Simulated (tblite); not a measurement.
# Geometry relaxation, with input and output: C₆H₁₂SSi (part 1 of 4)

C₆H₁₂SSi, SMILES C=C(C)S[SiH2]C1CC1, computed with GFN2-xTB geometry optimisation, gas phase (tblite 0.8.0).

It belongs to a series of runs on one base structure; here: H on Si replaced by cPr.

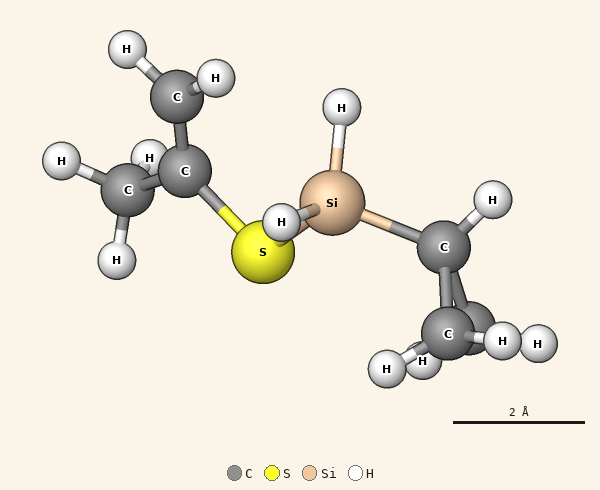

The input geometry (ball-and-stick view, seen at a tilt).

Input
```
{"job": {"kind": "relax", "xc": "GFN2-xTB", "basis": "xTB"}, "charge": 0, "multiplicity": 1}
C     -2.714600     0.327700    -0.533800
C     -2.272900    -0.456800     0.425400
C     -3.228600    -1.209800     1.263300
S     -0.523700    -0.660200     0.778800
Si     0.530800     0.559800    -0.600500
C      2.243800    -0.050700    -0.958900
C      2.906200    -1.036500    -0.048400
C      3.290900     0.440200     0.039000
H     -3.804600     0.412800    -0.700000
H     -2.084000     0.911000    -1.179400
H     -3.598400    -2.140000     0.765400
H     -2.856800    -1.463400     2.277400
H     -4.140800    -0.546900     1.406400
H     -0.193600     0.561000    -1.890800
H      0.576500     1.924000    -0.051100
H      2.534800     0.015000    -2.007300
H      2.358300    -1.469200     0.821100
H      3.753800    -1.665600    -0.399900
H      4.259000     0.753600    -0.387300
H      2.958600     0.920400     0.977300
```

The first line tells a small driver script what to run in tblite; the rest is the geometry in Å.

Machine: 1 CPU thread, shared host.

Run as:
```bash
OMP_NUM_THREADS=1 python <driver script> task.json out
```

Log
```
step      E/eV     max force
  0    -650.08401    1.756
  1    -650.26068    0.803
  2    -650.32685    0.648
  3    -650.34932    0.415
  4    -650.36765    0.342
  5    -650.38739    0.380
  6    -650.40270    0.336
  7    -650.41238    0.225
  8    -650.42014    0.216
  9    -650.42866    0.295
 10    -650.43730    0.320
 11    -650.44413    0.192
 12    -650.44850    0.162
 13    -650.45249    0.184
 14    -650.45825    0.248
 15    -650.46561    0.273
 16    -650.47232    0.193
 17    -650.47635    0.115
 18    -650.47868    0.104
 19    -650.48082    0.130
 20    -650.48353    0.142
 21    -650.48668    0.124
 22    -650.48972    0.117
 23    -650.49223    0.103
 24    -650.49427    0.108
 25    -650.49623    0.123
 26    -650.49827    0.105
 27    -650.50051    0.121
 28    -650.50309    0.150
 29    -650.50592    0.129
 30    -650.50874    0.135
 31    -650.51161    0.124
 32    -650.51456    0.136
 33    -650.51729    0.121
 34    -650.51966    0.095
 35    -650.52182    0.100
 36    -650.52400    0.106
 37    -650.52623    0.118
 38    -650.52823    0.100
 39    -650.53004    0.104
 40    -650.53206    0.113
 41    -650.53446    0.116
 42    -650.53688    0.128
 43    -650.53911    0.108
 44    -650.54132    0.126
 45    -650.54357    0.124
 46    -650.54552    0.105
 47    -650.54673    0.082
 48    -650.54730    0.065
 49    -650.54779    0.065
 50    -650.54837    0.059
 51    -650.54904    0.052
 52    -650.54967    0.058
 53    -650.55032    0.067
 54    -650.55101    0.065
 55    -650.55171    0.054
 56    -650.55222    0.043
 57    -650.55250    0.033
 58    -650.55269    0.027
 59    -650.55290    0.031
 60    -650.55312    0.034
 61    -650.55332    0.025
 62    -650.55348    0.028
 63    -650.55362    0.027
 64    -650.55379    0.027
 65    -650.55397    0.028
 66    -650.55415    0.032
 67    -650.55435    0.034
 68    -650.55462    0.034
 69    -650.55496    0.043
 70    -650.55538    0.045
 71    -650.55578    0.039
 72    -650.55612    0.045
 73    -650.55645    0.038
 74    -650.55686    0.053
 75    -650.55739    0.056
 76    -650.55798    0.057
 77    -650.55847    0.055
 78    -650.55876    0.037
 79    -650.55894    0.035
 80    -650.55906    0.026
 81    -650.55916    0.023
 82    -650.55926    0.025
 83    -650.55938    0.029
 84    -650.55953    0.040
 85    -650.55973    0.029
 86    -650.55990    0.023
 87    -650.56003    0.021
 88    -650.56016    0.033
 89    -650.56031    0.036
 90    -650.56047    0.030
 91    -650.56062    0.035
 92    -650.56075    0.028
 93    -650.56088    0.031
 94    -650.56102    0.034
 95    -650.56119    0.028
 96    -650.56138    0.035
 97    -650.56157    0.028
 98    -650.56178    0.028
 99    -650.56202    0.035
100    -650.56228    0.039
101    -650.56258    0.047
102    -650.56287    0.036
103    -650.56311    0.034
104    -650.56331    0.036
105    -650.56351    0.045
106    -650.56376    0.043
107    -650.56407    0.037
108    -650.56446    0.035
109    -650.56471    0.041
110    -650.56512    0.049
111    -650.56574    0.062
112    -650.56652    0.080
113    -650.56754    0.097
114    -650.56878    0.085
115    -650.57063    0.101
116    -650.57169    0.103
117    -650.57270    0.120
118    -650.57406    0.068
119    -650.57496    0.074
120    -650.57610    0.063
121    -650.57641    0.110
122    -650.57705    0.058
123    -650.57746    0.037
124    -650.57808    0.033
125    -650.57837    0.032
126    -650.57863    0.036
127    -650.57878    0.036
128    -650.57895    0.026
129    -650.57911    0.020
130    -650.57924    0.021
131    -650.57938    0.028
132    -650.57962    0.033
133    -650.57986    0.031
134    -650.58004    0.024
135    -650.58013    0.021
136    -650.58020    0.019
137    -650.58026    0.014
138    -650.58031    0.012
139    -650.58033    0.010
```

Trajectory as extended XYZ (Å, eV, eV/Å), 41 of the 140 frames kept, from step=0 to step=139
```
20
Properties=species:S:1:pos:R:3:forces:R:3 step=0 energy=-650.08401
C    -2.7146    0.3277   -0.5338   -0.9240   0.4990  -0.5350
C    -2.2729   -0.4568    0.4254    0.6150   0.0180  -0.0640
C    -3.2286   -1.2098    1.2633   -1.4870  -0.1750   0.9170
S    -0.5237   -0.6602    0.7788   -0.5480  -0.4690   0.3780
Si    0.5308    0.5598   -0.6005   -0.5490   0.5800  -0.7180
C     2.2438   -0.0507   -0.9589    0.6050   0.2280   0.5330
C     2.9062   -1.0365   -0.0484    1.3040   0.1420   0.4830
C     3.2909    0.4402    0.0390   -0.3370  -0.7790   0.1340
H    -3.8046    0.4128   -0.7000    0.8370  -0.0280   0.0700
H    -2.0840    0.9110   -1.1794   -0.1810  -0.0170   0.0630
H    -3.5984   -2.1400    0.7654    0.4970   0.6420   0.3770
H    -2.8568   -1.4634    2.2774   -0.0150   0.0990  -0.7760
H    -4.1408   -0.5469    1.4064    0.9230  -0.8160  -0.0780
H    -0.1936    0.5610   -1.8908    0.2250  -0.0350   0.2110
H     0.5765    1.9240   -0.0511   -0.0660  -0.1140  -0.0250
H     2.5348    0.0150   -2.0073    0.0670  -0.2780   0.3360
H     2.3583   -1.4692    0.8211    0.3940   0.4130  -1.0010
H     3.7538   -1.6656   -0.3999   -1.0700   0.2250   0.0360
H     4.2590    0.7536   -0.3873   -0.6570  -0.1840   0.5800
H     2.9586    0.9204    0.9773    0.3670   0.0490  -0.9210
20
Properties=species:S:1:pos:R:3:forces:R:3 step=3 energy=-650.34932
C    -2.7276    0.3379   -0.5407    0.1340  -0.2050   0.3140
C    -2.2727   -0.4559    0.4235   -0.1920   0.2080  -0.1940
C    -3.2554   -1.2083    1.2796    0.2850   0.0900  -0.1110
S    -0.5483   -0.6787    0.7905   -0.1060  -0.0380  -0.0850
Si    0.5138    0.5761   -0.6233   -0.0070  -0.1360   0.1430
C     2.2557   -0.0421   -0.9375   -0.1170   0.0100   0.1080
C     2.9488   -1.0232   -0.0279   -0.0030   0.0270  -0.1260
C     3.2912    0.4161    0.0489    0.0850   0.1220   0.0900
H    -3.7856    0.4139   -0.7004   -0.1350   0.0590  -0.0630
H    -2.0949    0.9130   -1.1790   -0.0190   0.1380  -0.1110
H    -3.5783   -2.1186    0.7805    0.0900  -0.1040  -0.0090
H    -2.8537   -1.4620    2.2523    0.1680  -0.0380   0.0450
H    -4.1199   -0.5725    1.4087   -0.2580   0.0350   0.1350
H    -0.1868    0.5586   -1.8908   -0.0280  -0.0440  -0.2390
H     0.5715    1.9211   -0.0512   -0.1010   0.0210   0.0200
H     2.5409   -0.0010   -1.9866    0.1140  -0.1870   0.2370
H     2.3751   -1.4524    0.7781   -0.0500  -0.0280   0.0050
H     3.7168   -1.6694   -0.4081   -0.0450  -0.2920  -0.2920
H     4.2310    0.7452   -0.3580    0.1960   0.0490   0.1130
H     2.9731    0.9288    0.9385   -0.0110   0.3130   0.0200
20
Properties=species:S:1:pos:R:3:forces:R:3 step=7 energy=-650.41238
C    -2.7340    0.3505   -0.5409   -0.1190   0.1190  -0.1070
C    -2.2859   -0.4404    0.4184   -0.0420   0.0440   0.0210
C    -3.2465   -1.1991    1.2811   -0.0730  -0.0750   0.0640
S    -0.5709   -0.6949    0.7791    0.0710  -0.0170  -0.0690
Si    0.4970    0.5638   -0.6206    0.0320   0.0350  -0.1310
C     2.2530   -0.0349   -0.9085    0.1080   0.0390  -0.0180
C     2.9627   -1.0234   -0.0308   -0.0870   0.0120   0.1250
C     3.3061    0.4246    0.0643    0.0370  -0.0550  -0.0060
H    -3.7939    0.4250   -0.7089   -0.0730   0.0590  -0.0030
H    -2.1104    0.9313   -1.1892   -0.0170   0.0440  -0.0100
H    -3.5488   -2.1228    0.7868    0.0520  -0.0120  -0.0080
H    -2.8190   -1.4635    2.2443    0.0860   0.0730  -0.0190
H    -4.1396   -0.5907    1.4333    0.0710  -0.1150   0.0610
H    -0.1799    0.5481   -1.9217    0.1130  -0.0540   0.0830
H     0.5470    1.9179   -0.0494   -0.1220  -0.1070  -0.0310
H     2.5628   -0.0390   -1.9431   -0.0050   0.0250  -0.1160
H     2.3768   -1.4529    0.7636    0.0210  -0.1080   0.1650
H     3.6827   -1.7111   -0.4624   -0.1520   0.1650  -0.0110
H     4.2566    0.7524   -0.3269    0.0410   0.0120  -0.0060
H     2.9789    0.9857    0.9284    0.0580  -0.0820   0.0160
20
Properties=species:S:1:pos:R:3:forces:R:3 step=10 energy=-650.43730
C    -2.7521    0.3692   -0.5494    0.0510  -0.0630   0.1310
C    -2.2997   -0.4221    0.4135   -0.0720  -0.0350  -0.0300
C    -3.2458   -1.2039    1.2878    0.2720   0.0760  -0.1510
S    -0.5733   -0.7028    0.7583   -0.1470   0.0380  -0.1150
Si    0.4984    0.5591   -0.6338    0.1450  -0.0280   0.0560
C     2.2646   -0.0252   -0.9002   -0.0630   0.0230  -0.0450
C     2.9522   -1.0236   -0.0153   -0.0070   0.1270   0.0420
C     3.3206    0.4247    0.0716    0.0370  -0.0420   0.0310
H    -3.8127    0.4416   -0.7142   -0.0500   0.0800   0.0010
H    -2.1213    0.9481   -1.1963   -0.0780   0.0110   0.0210
H    -3.5269   -2.1304    0.7877    0.0310  -0.0180   0.0310
H    -2.7868   -1.4531    2.2400    0.0350   0.0190  -0.0080
H    -4.1428   -0.6160    1.4568   -0.0560  -0.0270   0.0520
H    -0.1606    0.5335   -1.9293   -0.0160  -0.0560  -0.1310
H     0.5140    1.9012   -0.0530   -0.0900   0.0350   0.0030
H     2.5727   -0.0532   -1.9388   -0.0150   0.0380   0.0070
H     2.3802   -1.4703    0.7862    0.0650   0.0630   0.0070
H     3.6450   -1.7066   -0.4901   -0.0070   0.0590   0.1040
H     4.2784    0.7567   -0.3141   -0.1140  -0.1290   0.0350
H     2.9906    0.9997    0.9296    0.0790  -0.1700  -0.0420
20
Properties=species:S:1:pos:R:3:forces:R:3 step=14 energy=-650.45825
C    -2.7727    0.3866   -0.5473   -0.0980   0.1010  -0.1040
C    -2.3131   -0.4121    0.3999    0.0160  -0.0010  -0.0220
C    -3.2233   -1.2021    1.2831   -0.1790  -0.0880   0.1260
S    -0.5941   -0.7056    0.7196    0.1190  -0.0660   0.0040
Si    0.5063    0.5566   -0.6441   -0.1920   0.1050  -0.1160
C     2.2691   -0.0153   -0.8956   -0.0160  -0.0150   0.0390
C     2.9434   -1.0144   -0.0017    0.0290  -0.1290  -0.0570
C     3.3309    0.4186    0.0778   -0.0390   0.0330  -0.0100
H    -3.8332    0.4724   -0.7140   -0.0280   0.0420   0.0680
H    -2.1458    0.9644   -1.1966    0.0100   0.0440  -0.0220
H    -3.4970   -2.1383    0.7959    0.0590  -0.0260   0.0140
H    -2.7485   -1.4399    2.2311    0.0720   0.0050  -0.0190
H    -4.1424   -0.6489    1.4818    0.0860  -0.0130  -0.0500
H    -0.1418    0.5091   -1.9554    0.0440  -0.0200   0.0200
H     0.4673    1.8960   -0.0558   -0.0340   0.0230  -0.0300
H     2.5788   -0.0566   -1.9333    0.0000   0.0330   0.0210
H     2.3919   -1.4667    0.8085   -0.0600   0.0910   0.0110
H     3.6193   -1.6964   -0.4906    0.1380  -0.1010   0.0610
H     4.2882    0.7346   -0.3029    0.0880  -0.0420  -0.0590
H     3.0117    0.9847    0.9365   -0.0150   0.0240   0.1240
20
Properties=species:S:1:pos:R:3:forces:R:3 step=17 energy=-650.47635
C    -2.8015    0.4122   -0.5486    0.0160   0.0090  -0.0160
C    -2.3288   -0.4047    0.3785   -0.0290   0.0100   0.0560
C    -3.2081   -1.2078    1.2864    0.0010  -0.0500  -0.0060
S    -0.6066   -0.7165    0.6738    0.0740  -0.0660  -0.0030
Si    0.4901    0.5676   -0.6660    0.0190   0.0330  -0.0680
C     2.2647   -0.0087   -0.8846    0.0240  -0.0010   0.0330
C     2.9392   -1.0178    0.0001    0.0250   0.0000   0.0690
C     3.3357    0.4159    0.0838    0.0410  -0.0630   0.0440
H    -3.8616    0.5154   -0.7007   -0.0520   0.0200   0.0890
H    -2.1741    0.9886   -1.1994    0.0210   0.0500  -0.0430
H    -3.4559   -2.1537    0.8088    0.0040  -0.0830  -0.0030
H    -2.6966   -1.4265    2.2197    0.0210   0.0130   0.0060
H    -4.1347   -0.6819    1.5005   -0.0100   0.0470  -0.0330
H    -0.1202    0.4790   -1.9914   -0.0100   0.0370   0.0030
H     0.4111    1.9014   -0.0636   -0.0010  -0.0190  -0.0950
H     2.5841   -0.0520   -1.9196   -0.0260   0.0550  -0.0020
H     2.3953   -1.4403    0.8295   -0.1050  -0.0430  -0.0210
H     3.6229   -1.7067   -0.4733   -0.0010  -0.0470   0.0460
H     4.3059    0.6969   -0.3001   -0.0490   0.0760  -0.0150
H     3.0339    0.9663    0.9633    0.0370   0.0230  -0.0440
20
Properties=species:S:1:pos:R:3:forces:R:3 step=21 energy=-650.48668
C    -2.8095    0.4229   -0.5475    0.0070  -0.0040   0.0820
C    -2.3330   -0.4007    0.3753    0.0810  -0.0470  -0.0820
C    -3.2019   -1.2176    1.2848    0.0380   0.0530  -0.0250
S    -0.6012   -0.7315    0.6486   -0.0730   0.0360  -0.0780
Si    0.4899    0.5717   -0.6846    0.0150  -0.0940   0.0400
C     2.2687   -0.0084   -0.8739    0.0130  -0.0190  -0.0090
C     2.9400   -1.0237    0.0128   -0.0620  -0.0040  -0.0300
C     3.3443    0.4052    0.0949   -0.0380   0.0570  -0.0180
H    -3.8765    0.5382   -0.6710    0.0960   0.0090   0.0540
H    -2.1866    1.0055   -1.2047   -0.0740  -0.0490   0.0700
H    -3.4377   -2.1754    0.8162    0.0190   0.0760   0.0380
H    -2.6744   -1.4185    2.2153   -0.0600   0.0010  -0.0170
H    -4.1301   -0.6886    1.4981    0.0400  -0.0750  -0.0290
H    -0.1162    0.4764   -2.0102   -0.0030   0.0300  -0.0200
H     0.3885    1.9044   -0.0908    0.0080   0.0240  -0.0640
H     2.5810   -0.0358   -1.9122    0.0500  -0.0070   0.0210
H     2.3714   -1.4385    0.8313   -0.0160  -0.0290  -0.0170
H     3.6238   -1.7220   -0.4499   -0.0630  -0.0070   0.0370
H     4.3033    0.6985   -0.3043    0.0270   0.0060   0.0000
H     3.0510    0.9646    0.9686   -0.0060   0.0430   0.0490
20
Properties=species:S:1:pos:R:3:forces:R:3 step=24 energy=-650.49427
C    -2.8190    0.4364   -0.5363   -0.0050   0.0300   0.0150
C    -2.3305   -0.4036    0.3617   -0.0080  -0.0460  -0.0020
C    -3.1865   -1.2204    1.2796   -0.0130  -0.0190   0.0390
S    -0.6067   -0.7441    0.6102    0.0850  -0.0660   0.0100
Si    0.4906    0.5656   -0.7003   -0.0570   0.0490  -0.0580
C     2.2729   -0.0079   -0.8645   -0.0300   0.0330  -0.0400
C     2.9326   -1.0268    0.0233   -0.0270   0.0280  -0.0040
C     3.3489    0.4017    0.1051   -0.0490   0.0340  -0.0030
H    -3.8832    0.5654   -0.6353   -0.0340   0.0010   0.0450
H    -2.2104    1.0188   -1.2017    0.0360   0.0160   0.0030
H    -3.4128   -2.1870    0.8287    0.0200   0.0300  -0.0300
H    -2.6550   -1.4089    2.2086   -0.0180   0.0110   0.0420
H    -4.1218   -0.7088    1.4955    0.0050  -0.0110  -0.0370
H    -0.1092    0.4745   -2.0340    0.0380   0.0180   0.0400
H     0.3620    1.9083   -0.1264    0.0340  -0.0400  -0.0580
H     2.5876   -0.0237   -1.9009    0.0880  -0.0470  -0.0240
H     2.3488   -1.4388    0.8330    0.0070   0.0150   0.0180
H     3.6123   -1.7375   -0.4248   -0.0380   0.0110  -0.0180
H     4.3051    0.6960   -0.3046    0.0040  -0.0590   0.0370
H     3.0690    0.9675    0.9799   -0.0400   0.0140   0.0280
```

The GFN2-xTB geometry optimisation behind this (20 atoms in its input) took 2.1 s on one thread of Arm Neoverse N1, with a peak memory of 0.18 GiB. The machine was shared with other jobs, which can slow a run.
